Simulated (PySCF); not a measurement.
# Geometry relaxation, with input and output: AlSbH3F

AlSbH3F, SMILES [F][AlH][SbH2], computed with PBE0-D3(BJ)/def2-SVP geometry optimisation, gas phase (PySCF 2.14.0).

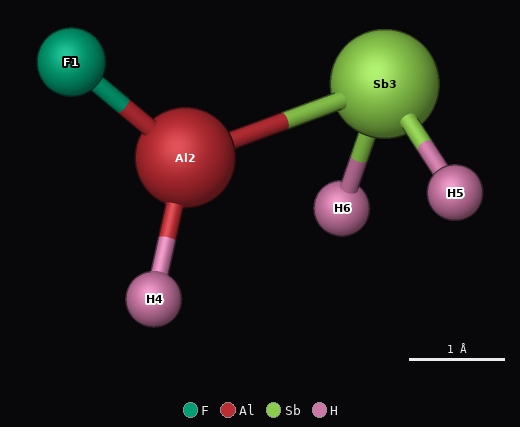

The input geometry (ball-and-stick view, seen at a tilt; atoms are numbered from 1 in the order of the input). Sticks mark near contacts.

**Input**
```
{"job": {"xc": "PBE0", "basis": "def2-SVP", "d3": "d3bj", "grid": 1, "maxiter": 30, "shake": 0.01, "kind": "geom"}, "charge": 0, "multiplicity": 1}
F      2.339380    -0.934110     0.584590
Al     0.979570    -0.120310     0.001610
Sb    -1.485290    -0.608240     0.663050
H      1.413850     0.986750    -1.011260
H     -1.526000     1.096370     0.738970
H     -1.697340    -0.450480    -1.021640
```

The first line tells a small driver script what to run in PySCF; the rest is the geometry in Å.

Launched with:
```bash
OMP_NUM_THREADS=1 python <driver script> task.json out
```

**What the program printed**
```
step   0  E = -584.02336428  max force = 0.016147
step   1  E = -584.02508659  max force = 0.003623
step   2  E = -584.02537717  max force = 0.001428
step   3  E = -584.02545627  max force = 0.000762
step   4  E = -584.02548436  max force = 0.000450
step   5  E = -584.02549171  max force = 0.000347
optimisation converged
```

**Trajectory as extended XYZ (Å, eV, eV/Å), 6 frames, from step=0 to step=5**
```
6
Properties=species:S:1:pos:R:3:forces:R:3 step=0 energy=-15892.08521
F     2.3394   -0.9341    0.5846   -0.5164   0.0759  -0.0261
Al    0.9796   -0.1203    0.0016    0.8303  -0.2778   0.1645
Sb   -1.4853   -0.6082    0.6631   -0.1367  -0.2854   0.2842
H     1.4139    0.9868   -1.0113   -0.0258   0.2832  -0.2442
H    -1.5260    1.0964    0.7390   -0.0583   0.2563   0.0986
H    -1.6973   -0.4505   -1.0216   -0.0931  -0.0522  -0.2770
6
Properties=species:S:1:pos:R:3:forces:R:3 step=1 energy=-15892.13208
F     2.2306   -1.0023    0.6509    0.0000   0.0916  -0.0778
Al    1.0342   -0.0650   -0.0527    0.1863  -0.1513   0.1158
Sb   -1.4229   -0.6166    0.6663   -0.0980   0.0574  -0.0398
H     1.5208    1.0431   -1.0716    0.0272   0.0178  -0.0198
H    -1.5833    1.0941    0.7802   -0.0551   0.0225   0.0477
H    -1.7553   -0.4832   -1.0179   -0.0604  -0.0379  -0.0261
6
Properties=species:S:1:pos:R:3:forces:R:3 step=2 energy=-15892.13998
F     2.2946   -0.9907    0.6369   -0.0734  -0.0148   0.0099
Al    1.0540   -0.0904   -0.0319    0.0668   0.0041  -0.0068
Sb   -1.4480   -0.6021    0.6551    0.0176   0.0581  -0.0540
H     1.5332    1.0212   -1.0544   -0.0075   0.0139  -0.0097
H    -1.6190    1.1097    0.7807   -0.0026  -0.0349   0.0256
H    -1.7907   -0.4777   -1.0311   -0.0008  -0.0263   0.0349
6
Properties=species:S:1:pos:R:3:forces:R:3 step=3 energy=-15892.14214
F     2.2748   -1.0031    0.6442   -0.0145  -0.0051   0.0046
Al    1.0602   -0.0815   -0.0402   -0.0036  -0.0046   0.0020
Sb   -1.4411   -0.5986    0.6530    0.0392   0.0286  -0.0268
H     1.5512    1.0277   -1.0615    0.0022  -0.0049   0.0062
H    -1.6246    1.1087    0.7881   -0.0114  -0.0049   0.0117
H    -1.7965   -0.4831   -1.0284   -0.0119  -0.0091   0.0025
6
Properties=species:S:1:pos:R:3:forces:R:3 step=4 energy=-15892.14290
F     2.2637   -1.0133    0.6518    0.0125  -0.0032   0.0046
Al    1.0662   -0.0790   -0.0437   -0.0231   0.0035  -0.0021
Sb   -1.4347   -0.5924    0.6475    0.0108   0.0050  -0.0075
H     1.5694    1.0271   -1.0621    0.0104  -0.0081   0.0066
H    -1.6339    1.1115    0.7920   -0.0051   0.0012  -0.0004
H    -1.8065   -0.4839   -1.0302   -0.0055   0.0016  -0.0012
6
Properties=species:S:1:pos:R:3:forces:R:3 step=5 energy=-15892.14310
F     2.2603   -1.0177    0.6577    0.0090  -0.0018   0.0043
Al    1.0687   -0.0799   -0.0434   -0.0178   0.0045  -0.0015
Sb   -1.4344   -0.5885    0.6428    0.0002  -0.0066   0.0027
H     1.5810    1.0235   -1.0597    0.0096  -0.0052   0.0029
H    -1.6393    1.1140    0.7911   -0.0001   0.0049  -0.0032
H    -1.8122   -0.4814   -1.0332   -0.0009   0.0041  -0.0052
```

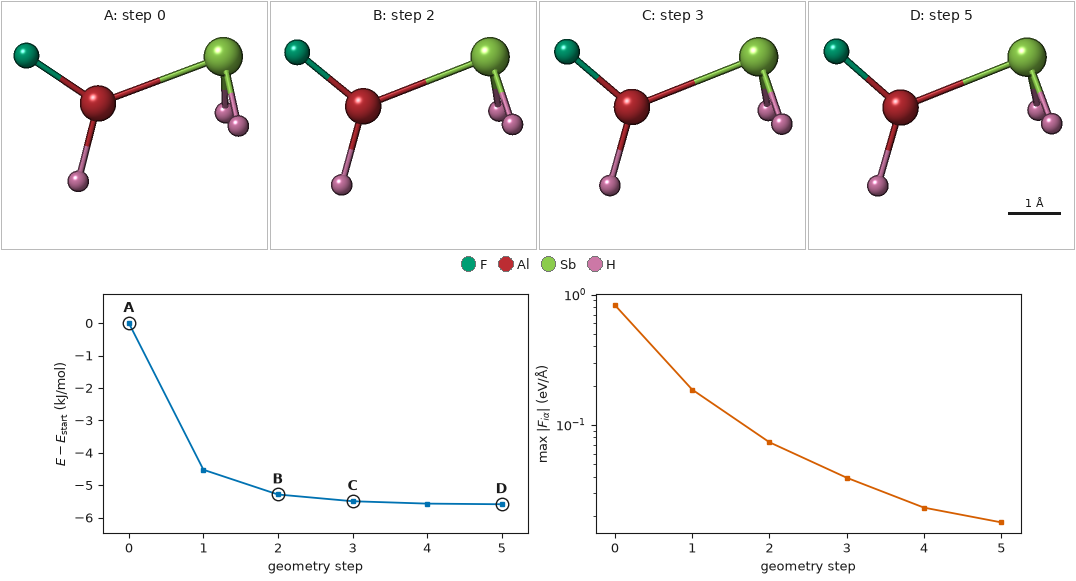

Frames of the relaxation (ball-and-stick view, seen at a tilt) above the curves, on which the letters mark them (steps are counted from 0).

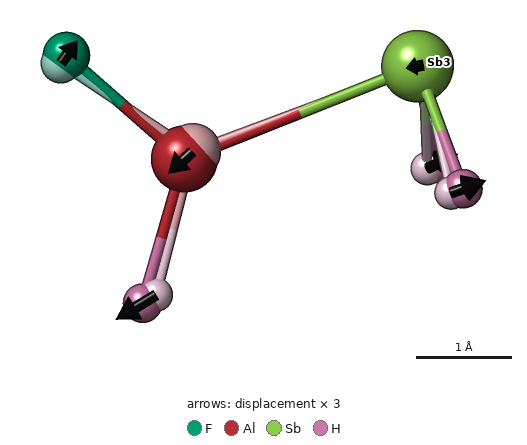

Start (faint) and end (solid) with the displacements as black arrows, magnified 3 times (ball-and-stick view, seen at a tilt). The two geometries are laid on each other by the best rigid fit. The largest move after the best rigid fit is that of H4, 0.17 Å. Largest moves by element: H 0.17 Å, Al 0.12 Å, F 0.10 Å, Sb 0.06 Å. Distances before and after: Al2–Sb3 2.598 → 2.645 Å, Al2–H4 1.562 → 1.585 Å, F1–Al2 1.689 → 1.671 Å, Sb3–H5 1.707 → 1.721 Å. Among the angles that change: F1–Al2–Sb3 125.8° → 117.3°, Al2–Sb3–H5 81.2° → 86.8°, F1–Al2–H4 110.0° → 115.4°. After 5 geometry steps the energy has fallen by 5.59 kJ/mol. Largest force component: 0.83 eV/Å at the start, 0.018 eV/Å at the end. (Atoms are counted from 1 in the order of the input.)

**Summary**

```csv
quantity,value
outcome,converged
total energy,−584.025492 hartree
dipole moment,1.19 D
point group,Cs
hardware,"1 CPU thread, shared host"
wall time,12 s
peak memory,0.31 GiB
```

Hardware: one thread of Arm Neoverse V1. The machine was shared with other jobs.
